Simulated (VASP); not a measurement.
# A slab model of CdF2 (111), 2 units

How does CdF2 (111), 2 units behave as a surface?

Calculated with VASP 6.6.1; PBE; plane waves and PAW (F, Cd).

### Step 1. Starting point

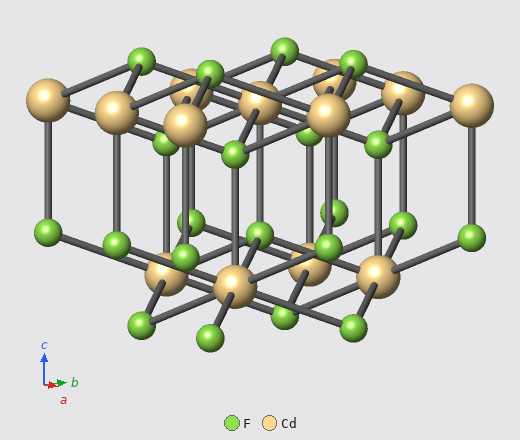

Start, viewed from the side, with the c axis up; fluorine green, cadmium orange. 2×2×1 cells are drawn. Some periodic images of atoms are drawn too.

The cell holds 6 atoms: 4 F and 2 Cd. Cell: a = 3.811 Å, b = 3.811 Å, c = 22.668 Å, α = 90.0°, β = 90.0°, γ = 120.0°. It derives from CdF2 (fluorite CdF2). Vacuum lies along c.

### Step 2. Surface relaxation

All atoms relax at the fixed cell.

Contents of INCAR:

```
SYSTEM = CdF2
PREC = Normal
ENCUT = 400
EDIFF = 1E-05
NELM = 120
ISMEAR = 0
SIGMA = 0.05
LREAL = .FALSE.
ALGO = Fast
GGA = PE
NBANDS = 32
LORBIT = 11
LWAVE = .FALSE.
LCHARG = .FALSE.
KPAR = 2
LASPH = .TRUE.
IBRION = 2
NSW = 40
ISIF = 2
EDIFFG = -0.03
POTIM = 0.4
MAXMIX = 40
IDIPOL = 3
LDIPOL = .TRUE.
DIPOL = 0.5 0.5 0.5
```

Contents of POSCAR:

```
CdF2
1.0
    3.8113055500      0.0000000000      0.0000000000
   -1.9056527800      3.3006874300      0.0000000000
    0.0000000000      0.0000000000     22.6678769264
F Cd
4 2
Direct
    0.6666666700      0.3333333300      0.3970376242
    0.0000000000      0.0000000000      0.4656792081
    0.3333333300      0.6666666700      0.5343207919
    0.6666666700      0.3333333300      0.6029623758
    0.3333333300      0.6666666700      0.4313584161
    0.0000000000      0.0000000000      0.5686415839
```

Contents of KPOINTS:

```
Automatic mesh
0
Gamma
12 12 1
0 0 0
```

Potentials, in the order of the species: F and Cd (PBE family, release 64).

Run with:

```sh
$ mpirun -np 2 vasp_std
```

What it wrote:

```text
[banner, memory and clock lines left out]
running    2 mpi-ranks, on    1 nodes
 distrk:  each k-point on    1 cores,    2 groups
 distr:  one band on    1 cores,    1 groups

 POSCAR found type information on POSCAR F Cd
 POSCAR found :  2 types and       6 ions
 LDA part: xc-table for (Slater+PW92), standard interpolation
 POSCAR, INCAR and KPOINTS ok, starting setup
 FFT: planning ... GRIDC
 FFT: planning ... GRID_SOFT
 FFT: planning ... GRID
 WAVECAR not read
 entering main loop
       N       E                     dE             d eps       ncg     rms          rms(c)
DAV:   1     0.445210798649E+03    0.44521E+03   -0.21646E+04  1320   0.110E+03
DAV:   2     0.241518871348E+02   -0.42106E+03   -0.40667E+03  1600   0.332E+02
DAV:   3    -0.244633369953E+02   -0.48615E+02   -0.48393E+02  1240   0.119E+02
DAV:   4    -0.251444162328E+02   -0.68108E+00   -0.67995E+00  1424   0.158E+01
DAV:   5    -0.251513225303E+02   -0.69063E-02   -0.69059E-02  1336   0.145E+00    0.138E+01
RMM:   6    -0.214889530046E+02    0.36624E+01   -0.13476E+01  1216   0.183E+01    0.109E+01
RMM:   7    -0.214633240171E+02    0.25629E-01   -0.98326E-01  1216   0.506E+00    0.578E+00
RMM:   8    -0.214009977264E+02    0.62326E-01   -0.18129E-01  1216   0.267E+00    0.276E+00
RMM:   9    -0.213985090597E+02    0.24887E-02   -0.48831E-02  1217   0.168E+00    0.318E-01
RMM:  10    -0.213996708849E+02   -0.11618E-02   -0.20807E-02  1216   0.627E-01    0.325E-01
RMM:  11    -0.214003580469E+02   -0.68716E-03   -0.33539E-03  1216   0.382E-01    0.665E-02
RMM:  12    -0.214004820281E+02   -0.12398E-03   -0.10206E-03  1251   0.116E-01    0.410E-02
RMM:  13    -0.214005682531E+02   -0.86225E-04   -0.15121E-04  1205   0.694E-02    0.172E-02
RMM:  14    -0.214006312674E+02   -0.63014E-04   -0.40508E-05   849   0.226E-02    0.940E-03
RMM:  15    -0.214008155746E+02   -0.18431E-03   -0.18657E-05   778   0.243E-02    0.158E-02
RMM:  16    -0.214008289343E+02   -0.13360E-04   -0.43389E-06   685   0.102E-02    0.823E-03
RMM:  17    -0.214008758369E+02   -0.46903E-04   -0.75051E-06   728   0.138E-02    0.483E-03
RMM:  18    -0.214008817111E+02   -0.58742E-05   -0.20064E-06   589   0.705E-03
   1 F= -.21400882E+02 E0= -.21400882E+02  d E =-.214009E+02
 curvature:   0.00 expect dE= 0.000E+00 dE for cont linesearch  0.000E+00
 trial: gam= 0.00000 g(F)=  0.114E-01 g(S)=  0.000E+00 ort = 0.000E+00 (trialstep = 0.100E+01)
 search vector abs. value=  0.114E-01
 bond charge predicted
       N       E                     dE             d eps       ncg     rms          rms(c)
DAV:   1    -0.214075756101E+02   -0.66998E-02   -0.37419E+00  1384   0.127E+01    0.256E-01
RMM:   2    -0.214111671536E+02   -0.35915E-02   -0.45372E-02  1216   0.131E+00    0.138E-01
RMM:   3    -0.214116480289E+02   -0.48088E-03   -0.33439E-03  1216   0.382E-01    0.805E-02
RMM:   4    -0.214118161233E+02   -0.16809E-03   -0.17214E-03  1216   0.224E-01    0.657E-02
RMM:   5    -0.214118085351E+02    0.75882E-05   -0.16013E-04  1186   0.802E-02    0.508E-02
RMM:   6    -0.214118001692E+02    0.83658E-05   -0.52613E-05   924   0.411E-02
   2 F= -.21411800E+02 E0= -.21411800E+02  d E =-.109185E-01
[...]
3 F= -.21437590E+02 E0= -.21437590E+02  d E =-.367088E-01
[...]
4 F= -.21457220E+02 E0= -.21457220E+02  d E =-.563382E-01
[...]
5 F= -.21461641E+02 E0= -.21461641E+02  d E =-.442101E-02
 trial-energy change:   -0.004421  1 .order   -0.004473   -0.010712    0.001765
 step:   2.3951(harm=  2.4038)  dis= 0.01956  next Energy=   -21.461769 (dE=-0.455E-02)
 bond charge predicted
       N       E                     dE             d eps       ncg     rms          rms(c)
DAV:   1    -0.214614694830E+02    0.16602E-03   -0.26303E-01  1368   0.346E+00    0.744E-02
RMM:   2    -0.214618056953E+02   -0.33621E-03   -0.40895E-03  1216   0.400E-01    0.332E-02
RMM:   3    -0.214617943920E+02    0.11303E-04   -0.23263E-04  1199   0.105E-01    0.845E-03
RMM:   4    -0.214618006038E+02   -0.62118E-05   -0.38290E-05   901   0.364E-02
   6 F= -.21461801E+02 E0= -.21461801E+02  d E =-.458071E-02
 curvature:  -1.65 expect dE=-0.816E-04 dE for cont linesearch -0.131E-07
 trial: gam= 0.00118 g(F)=  0.495E-04 g(S)=  0.000E+00 ort =-0.645E-05 (trialstep = 0.272E+01)
 search vector abs. value=  0.495E-04
 reached required accuracy - stopping structural energy minimisation
```

Run time: 3.4 min. Hardware: 2 MPI ranks of AMD EPYC 7R43, shared host; peak memory 0.48 GiB; 6.8 min of CPU time.

The logs omit lines about the potential files and the build; timing stands in the text.

Parts of OUTCAR (step 2):

```text
ion  position               nearest neighbor table
   1  0.667  0.333  0.397-   5 2.33   5 2.33   5 2.33
   2  0.000  0.000  0.466-   5 2.33   6 2.33   5 2.33   5 2.33
   3  0.333  0.667  0.534-   6 2.33   5 2.33   6 2.33   6 2.33
   4  0.667  0.333  0.603-   6 2.33   6 2.33   6 2.33
   5  0.333  0.667  0.431-   1 2.33   1 2.33   2 2.33   3 2.33   2 2.33   2 2.33   1 2.33
   6  0.000  0.000  0.569-   4 2.33   3 2.33   2 2.33   4 2.33   3 2.33   4 2.33   3 2.33

  LATTYP: Found a hexagonal cell.
 ALAT       =     3.8113055500
 C/A-ratio  =     5.9475359897

 Subroutine GETGRP returns: Found 12 space group operations
 (whereof  6 operations were pure point group operations)

The static configuration has the point symmetry C_3v.
 The point group associated with its full space group is D_3d.

 Found     19 irreducible k-points:

   k-points           NKPTS =     19   k-points in BZ     NKDIM =     19   number of bands    NBANDS=     32

   dimension x,y,z NGX =    20 NGY =   20 NGZ =  112
   dimension x,y,z NGXF=    40 NGYF=   40 NGZF=  224

   ENCUT  =  400.0 eV  29.40 Ry    5.42 a.u.   6.22  6.22 36.97*2*pi/ulx,y,z

   NELECT =      52.0000    total number of electrons

 k-points in reciprocal lattice and weights: Automatic mesh
   0.00000000  0.00000000  0.00000000       0.007
   0.08333333  0.00000000  0.00000000       0.042
   0.16666667  0.00000000  0.00000000       0.042
   0.25000000  0.00000000  0.00000000       0.042
   0.33333333  0.00000000  0.00000000       0.042
   0.41666667  0.00000000  0.00000000       0.042
   0.50000000  0.00000000  0.00000000       0.021
   0.08333333  0.08333333  0.00000000       0.042
   0.16666667  0.08333333  0.00000000       0.083
[...]
0.33333333  0.25000000  0.00000000       0.083
   0.33333333  0.33333333  0.00000000       0.014

 dipolmoment           0.000000      0.000000     -0.000003 electrons x Angstroem

 average (electrostatic) potential at core
       1 -82.6312       2 -83.0231       3 -83.0232       4 -82.6312       5 -44.4014
       6 -44.4014

 E-fermi :  -6.2509

 k-point     1 :       0.0000    0.0000    0.0000
  band No.  band energies     occupation
    ...
     22      -6.8965      2.00000
     23      -6.7310      2.00000
     24      -6.7307      2.00000
     25      -6.7166      2.00000
     26      -6.7163      2.00000
     27      -3.2271      0.00000
     28      -1.9140      0.00000
     29       1.0650      0.00000
     30       1.7018      0.00000
     31       1.7951      0.00000
    ...

 k-point     2 :       0.0833    0.0000    0.0000
  band No.  band energies     occupation
    ...
     22      -6.8855      2.00000
     23      -6.7747      2.00000
     24      -6.7323      2.00000
     25      -6.7255      2.00000
     26      -6.7004      2.00000
     27      -3.0233      0.00000
     28      -1.7878      0.00000
     29       1.1590      0.00000
     30       1.7848      0.00000
     31       1.8912      0.00000
    ...

 k-point     3 :       0.1667    0.0000    0.0000
  band No.  band energies     occupation
    ...
     22      -6.8904      2.00000
     23      -6.8476      2.00000
     24      -6.7607      2.00000
     25      -6.7084      2.00000
     26      -6.6566      2.00000
     27      -2.4845      0.00000
     28      -1.4318      0.00000
     29       1.4344      0.00000
     30       2.0275      0.00000
     31       2.1772      0.00000
    ...

  Total       -7.1478189     -7.1478190     -4.8630751      0.0000000      0.0000000      0.0000000
  in kB      -40.1601303    -40.1601303    -27.3232622      0.0000001      0.0000000      0.0000000
  external PRESSURE =     -35.8811743 kB  Pullay stress =       0.0000000 kB

  energy-cutoff  :      400.00
  volume of cell :      285.16
      direct lattice vectors                 reciprocal lattice vectors
     3.811305550  0.000000000  0.000000000     0.262377284  0.151483596  0.000000000
    -1.905652780  3.300687430  0.000000000     0.000000000  0.302967191  0.000000000
     0.000000000  0.000000000 22.667876926     0.000000000  0.000000000  0.044115292

 POSITION                                       TOTAL-FORCE (eV/Angst)
 -----------------------------------------------------------------------------------
      1.90565      1.10023      8.85875         0.000000     -0.000000      0.011233
      0.00000      0.00000     10.53007        -0.000000      0.000000     -0.022338
     -0.00000      2.20046     12.13780        -0.000000     -0.000000      0.022338
      1.90565      1.10023     13.80913         0.000000      0.000000     -0.011233
     -0.00000      2.20046      9.70291         0.000000     -0.000000     -0.003957
      3.81131      0.00000     12.96496        -0.000000      0.000000      0.003957
 -----------------------------------------------------------------------------------
    total drift:                               -0.000016      0.000006     -0.000361

  FREE ENERGIE OF THE ION-ELECTRON SYSTEM (eV)
  ---------------------------------------------------
  free  energy   TOTEN  =       -21.4618006038 eV

  energy  without entropy=      -21.4618006038  energy(sigma->0) =      -21.46180060

 reached required accuracy - stopping structural energy minimisation

 vacuum level on the upper side and lower side of the slab         1.267         1.267

 total charge
# of ion       s       p       d       tot
------------------------------------------
    1        1.772   4.326   0.000   6.098
    2        1.775   4.349   0.000   6.123
    3        1.775   4.349   0.000   6.123
    4        1.772   4.326   0.000   6.098
    5        0.228   0.169   9.664  10.061
    6        0.228   0.169   9.664  10.061
--------------------------------------------------
tot          7.548  17.688  19.329  44.565

[... 3 further parts left out ...]
```

The gap is read on the k-mesh alone, so it is an upper bound where the band edges lie off the mesh. The run keeps the 12 symmetry operations of its start, so it cannot find a distortion of lower symmetry.

Relaxation path:

```csv
step,energy less that of the first step (eV),largest force (eV/Å)
1,0.0000,0.3153
2,-0.0109,0.3036
3,-0.0367,0.2411
4,-0.0563,0.1740
5,-0.0608,0.0335
6,-0.0609,0.0223
```

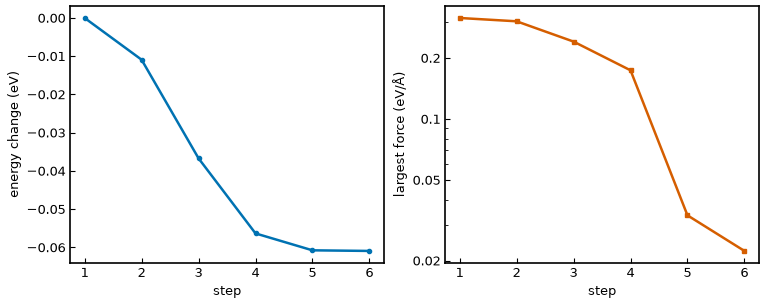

Energy and largest force along the relaxation.

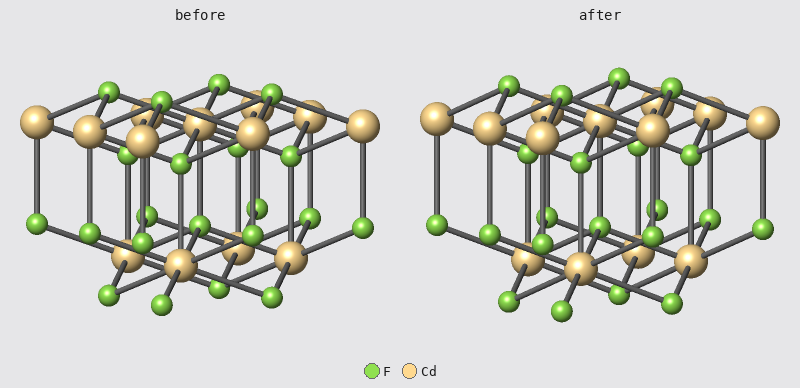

Before and after, at one scale.

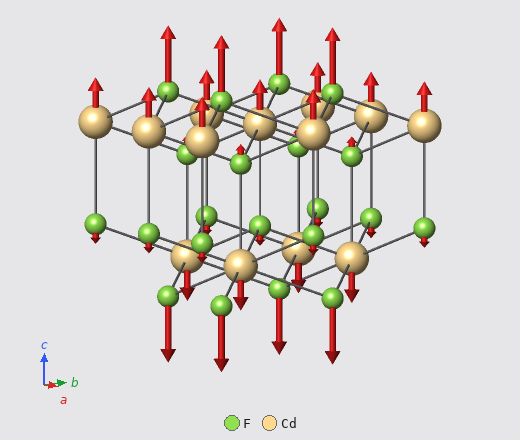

Displacements in the relaxation, exaggerated; the longest in the cell stands for 0.14 Å. 2×2×1 cells are drawn. Some periodic images of atoms are drawn too.

The atoms that moved most (Å):

```
atom     dx     dy      dz  length
  F1  0.000  0.000  -0.141   0.141
  F4  0.000  0.000   0.141   0.141
 Cd5  0.000  0.000  -0.075   0.075
 Cd6  0.000  0.000   0.075   0.075
  F3  0.000  0.000   0.026   0.026
  F2  0.000  0.000  -0.026   0.026
```

The relaxed structure:

```cif
data_structure
_symmetry_space_group_name_H-M 'P 1'
_symmetry_Int_Tables_number 1
_cell_length_a 3.8113
_cell_length_b 3.8113
_cell_length_c 22.6679
_cell_angle_alpha 90.000
_cell_angle_beta 90.000
_cell_angle_gamma 120.000
_cell_volume 285.16
loop_
_atom_site_label
_atom_site_type_symbol
_atom_site_fract_x
_atom_site_fract_y
_atom_site_fract_z
_atom_site_occupancy
F1 F 0.66667 0.33333 0.39081 1
F2 F 0.00000 0.00000 0.46454 1
F3 F 0.33333 0.66667 0.53546 1
F4 F 0.66667 0.33333 0.60919 1
Cd5 Cd 0.33333 0.66667 0.42805 1
Cd6 Cd 0.00000 0.00000 0.57195 1
```

This step gave:

```yaml
electronic_cycles: 54
electrons: 52
free_energy_toten: -21.46 eV
fermi_energy: -6.251 eV
metallic: no
dipole_moment: 0, 0, -3.00e-6 e·Å
gap_on_the_k_mesh: 3.253 eV
least_direct_gap_on_the_k_mesh: 3.489 eV
```

The run ended after 6 ionic steps, 0.061 eV below its first step, once the forces on the free atoms met EDIFFG = -0.03.

(Continued in part 2 of 3.)

[Lines on the potential files, build, host, timing and source positions are cut from VASP's logs without a mark.]

[Logs are printed without paths, hosts, clocks, repeated set-up lines and the standing remarks that a program may print on its own settings, such as how far it seeks lower states.]

[Hosts, paths, dates, database ids (printed as entryN), source tags and the programs' standing remarks are cut or masked in the printed files.]

[Runs that stopped without an error message from VASP are left out.]

[In band tables of VASP the shares of atoms and orbitals are scaled to a sum of 1 inside the atoms' spheres.]
